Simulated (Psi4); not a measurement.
Single-point calculation of PbO

System: PbO.
Method: HF/def2-TZVP, RHF, core potentials def2 (Psi4 1.11).

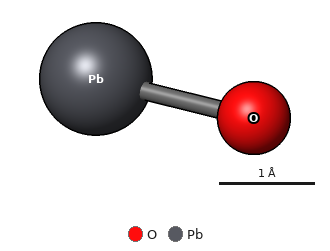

Fig. 1: The input geometry (ball-and-stick view, seen at a tilt). Sticks mark near contacts. Bond lengths as drawn: O–Pb 1.92 Å.

The input (opb.py)
```python
import psi4

psi4.set_memory(1600000000)
psi4.set_num_threads(1)
psi4.set_output_file('output.dat', False)

m = psi4.geometry("""
0 1
O      0.000000     0.000000     0.000000
Pb     0.000000     0.000000     1.921813
symmetry c1
""")

options = {'basis': 'def2-TZVP', 'scf_type': 'df', 'guess': 'sadno'}
psi4.set_options(options)

result = psi4.energy("hf")
print('E =', round(result, 9))
```

Run on 1 thread of Intel Xeon (Sapphire Rapids), 16 GiB of memory available, shared host.

Command:
```bash
python opb.py
```

What the program printed
```
Psi4 1.11 release

   => Loading Basis Set <=

    Name: DEF2-TZVP
    Role: ORBITAL
    Keyword: BASIS

    !!!  WARNING: ECP capability is in beta. Please check occupations closely.  !!!

         ---------------------------------------------------------
                                   SCF
                              RHF Reference
                        1 Threads,   1525 MiB Core
         ---------------------------------------------------------

  ==> Geometry <==

    Molecular point group: c1
    Full point group: C_inf_v

    Geometry (in Angstrom), charge = 0, multiplicity = 1:

       Center              X                  Y                   Z               Mass
    ------------   -----------------  -----------------  -----------------  -----------------
         O            0.000000000000     0.000000000000    -1.784566851995    15.994914619570
         PB           0.000000000000     0.000000000000     0.137246148005   207.976652500000

  Running in c1 symmetry.

  Rotational constants: A = ************  B =      0.30731  C =      0.30731 [cm^-1]
  Rotational constants: A = ************  B =   9212.79324  C =   9212.79324 [MHz]
  Nuclear repulsion =   48.462149583710804

  Charge       = 0
  Multiplicity = 1
  Electrons    = 30
  Nalpha       = 15
  Nbeta        = 15

  ==> Algorithm <==

  SCF Algorithm Type is DF.
  DIIS enabled.
  MOM disabled.
  Fractional occupation disabled.
  Guess Type is SADNO.
  Energy threshold   = 1.00e-06
  Density threshold  = 1.00e-06
  Integral threshold = 1.00e-12

  ==> Primary Basis <==

  Basis Set: DEF2-TZVP
    Blend: DEF2-TZVP
    Number of shells: 27
    Number of basis functions: 81
    Number of Cartesian functions: 95
    Spherical Harmonics?: true
    Max angular momentum: 3

  Core potential: DEF2-TZVP
    Number of shells: 4
    Number of ECP primitives: 18
    Number of ECP core electrons: 60
    Max angular momentum: 3

   => Loading Basis Set <=

    Name: (DEF2-TZVP AUX)
    Role: JKFIT
    Keyword: DF_BASIS_SCF

  ==> Integral Setup <==

  DFHelper Memory: AOs need 0.019 GiB; user supplied 1.118 GiB.
  SCF_SUBTYPE=INCORE selected. In-core MEM_DF algorithm will be used.
  Using in-core AOs.

  ==> MemDFJK: Density-Fitted J/K Matrices <==

    J tasked:                   Yes
    K tasked:                   Yes
    wK tasked:                   No
    Memory [MiB]:              1144
    Algorithm:                 Core
    Schwarz Cutoff:           1E-12
    Mask sparsity (%):       0.3048
    Fitting Condition:        1E-10

   => Auxiliary Basis Set <=

  Basis Set: (DEF2-TZVP AUX)
    Blend: DEF2-UNIVERSAL-JKFIT
    Number of shells: 78
    Number of basis functions: 328
    Number of Cartesian functions: 454
    Spherical Harmonics?: true
    Max angular momentum: 6

  Minimum eigenvalue in the overlap matrix is 4.1372078039E-03.
  Reciprocal condition number of the overlap matrix is 9.7681629610E-04.
    Using symmetric orthogonalization.

  ==> Pre-Iterations <==

 WARNING: Atomic UHF is not converging! Try casting from a smaller basis or call Rob at CCMST.
   -------------------------------------------------------
    Irrep   Nso     Nmo     Nalpha   Nbeta   Ndocc  Nsocc
   -------------------------------------------------------
     A         81      81      15      15      15       0
   -------------------------------------------------------
    Total      81      81      15      15      15       0
   -------------------------------------------------------

  ==> Iterations <==

                           Total Energy        Delta E     RMS |[F,P]|

   @DF-RHF iter   1:  -265.39997643365723   -2.65400e+02   1.83563e-02 ADIIS/DIIS
   @DF-RHF iter   2:  -264.96187760335766    4.38099e-01   2.36717e-02 ADIIS/DIIS
   @DF-RHF iter   3:  -266.53823810588199   -1.57636e+00   7.04417e-03 ADIIS/DIIS
   @DF-RHF iter   4:  -266.67578056349970   -1.37542e-01   1.25919e-03 ADIIS/DIIS
   @DF-RHF iter   5:  -266.68014371763593   -4.36315e-03   2.55093e-04 ADIIS/DIIS
   @DF-RHF iter   6:  -266.68052716812940   -3.83450e-04   9.31680e-05 DIIS
   @DF-RHF iter   7:  -266.68056527663333   -3.81085e-05   1.82195e-05 DIIS
   @DF-RHF iter   8:  -266.68056754797192   -2.27134e-06   8.42481e-06 DIIS
   @DF-RHF iter   9:  -266.68056822721314   -6.79241e-07   3.65855e-06 DIIS
   @DF-RHF iter  10:  -266.68056858339929   -3.56186e-07   2.21399e-06 DIIS
   @DF-RHF iter  11:  -266.68056871642477   -1.33025e-07   9.35942e-07 DIIS
  Energy and wave function converged.

  ==> Post-Iterations <==

    Orbital Energies [Eh]
    ---------------------

    Doubly Occupied:

       1A    -20.484035     2A     -6.198078     3A     -3.886558
       4A     -3.886558     5A     -3.871879     6A     -1.203624
       7A     -1.110895     8A     -1.110895     9A     -1.097173
      10A     -1.097172    11A     -1.040770    12A     -0.591899
      13A     -0.379400    14A     -0.379393    15A     -0.366085

    Virtual:

      16A      0.008995    17A      0.008996    18A      0.087057
      19A      0.173747    20A      0.173747    21A      0.241676
      22A      0.277616    23A      0.277616    24A      0.338730
      25A      0.341078    26A      0.341079    27A      0.368962
      28A      0.694127    29A      0.769484    30A      0.769486
      31A      0.821187    32A      0.821187    33A      0.835564
      34A      0.835564    35A      0.866342    36A      0.866343
      37A      0.885483    38A      0.939675    39A      0.939676
      40A      1.015328    41A      1.076450    42A      1.146212
      43A      1.146212    44A      1.168678    45A      1.168678
      46A      1.432572    47A      1.872085    48A      1.872085
      49A      2.167453    50A      2.167453    51A      2.270116
      52A      2.336588    53A      2.336588    54A      2.380037
      55A      2.380037    56A      2.473253    57A      2.473253
      58A      2.587693    59A      3.134292    60A      3.135395
      61A      3.135396    62A      3.425672    63A      3.816996
      64A      5.684312    65A      5.684312    66A      5.684982
      67A      5.684982    68A      5.711518    69A      5.711520
      70A      5.734510    71A      6.853545    72A      6.853545
      73A      7.037683    74A      7.037685    75A      7.340220
      76A     35.805813    77A     36.110696    78A     36.110696
      79A     36.444510    80A     44.917219    81A    125.238680

    Final Occupation by Irrep:
              A
    DOCC [    15 ]
    NA   [    15 ]
    NB   [    15 ]

  @DF-RHF Final Energy:  -266.68056871642477

   => Energetics <=

    Nuclear Repulsion Energy =             48.4621495837108043
    One-Electron Energy =                -536.8766427300153055
    Two-Electron Energy =                 221.7339244298797212
    Total Energy =                       -266.6805687164247729

Computation Completed

Properties will be evaluated at   0.000000,   0.000000,   0.000000 [a0]

Properties computed using the SCF density matrix

 Multipole Moments:

 ------------------------------------------------------------------------------------
     Multipole            Electronic (a.u.)      Nuclear  (a.u.)        Total (a.u.)
 ------------------------------------------------------------------------------------

 L = 1.  Multiply by 2.5417464519 to convert [e a0] to [Debye]
 Dipole X            :         -0.0000048            0.0000000           -0.0000048
 Dipole Y            :          0.0000042            0.0000000            0.0000042
 Dipole Z            :         23.6087417          -21.2728729            2.3358688
 Magnitude           :                                                    2.3358688

 ------------------------------------------------------------------------------------

	total time  =          1 seconds =       0.02 minutes
```

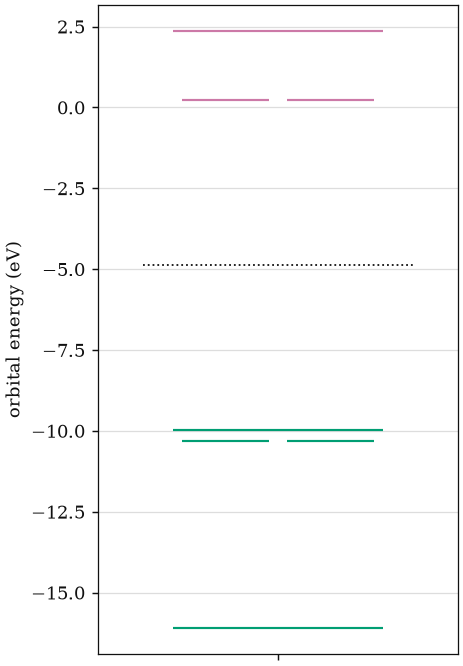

Fig. 2: Orbital energies near the frontier; the dotted line parts filled from empty levels, and levels within 0.02 eV of each other stand side by side. Highest filled −9.96 eV, lowest empty 0.24 eV, 10.20 eV apart.

Summary

- outcome: converged
- total energy: −266.680569 hartree
- basis functions: 81
- HOMO: −9.96 eV
- LUMO: 0.24 eV
- dipole moment: 5.94 D
- wall time: 2.1 s
- peak memory: 0.2 GiB
